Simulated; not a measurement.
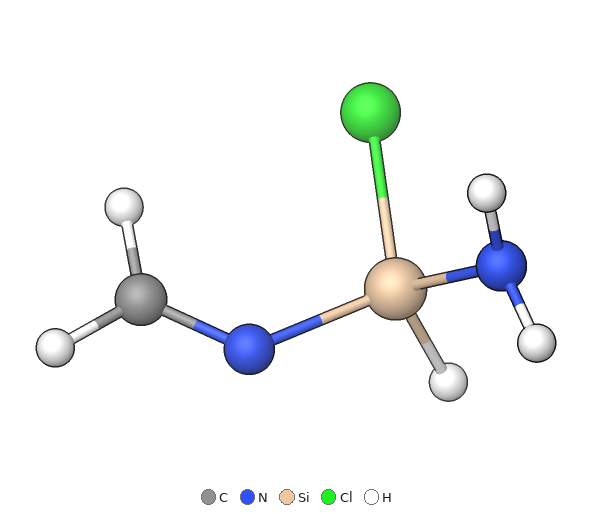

Every bond is drawn as one stick, whatever its order.

Computed geometry: PBE-D4/def2-SVP optimisation. No frequency run is at hand to confirm it as a minimum.

Q: Give the formula.

A: CH5ClN2Si, 10 atoms: 1 carbon, 5 hydrogen, 1 chlorine, 2 nitrogen and 1 silicon.

Q: Give the symmetry (Schoenflies symbol).

A: C1.

Q: Name functional groups in it.

A: Among them: imine, Si–H bond, Si–N bond.

A run of the calculation behind this (10 atoms in its input) needed 16 s of wall time on 4 threads of Arm Neoverse V2. The host was shared, so the time is rough. The program was a development build.
